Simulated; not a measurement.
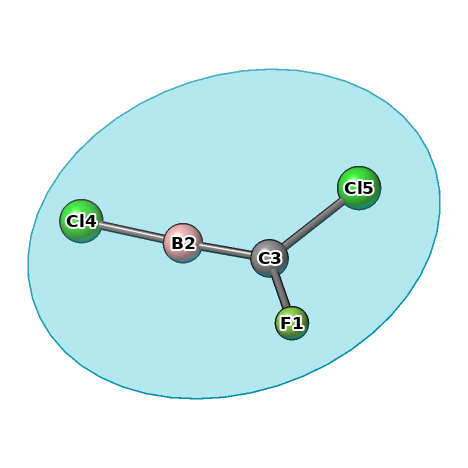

A disc through the centre of mass is drawn in. Distant atoms are faded towards the background colour. The geometry was computed by an optimisation with PBE0-D4/def2-TZVP. No frequency run is at hand to confirm it as a minimum.

Is the plane of the disc a mirror plane of the structure?

Answer. Yes. The reflection leaves F1, B2, C3, Cl4, Cl5 in place. The point group is Cs.

Run time: the PBE0-D4/def2-TZVP run behind this (5 atoms in its input) took 18 s (wall time) on 2 threads of Intel Xeon 6975P-C. The host was shared, so the time is rough. The program was a development build.
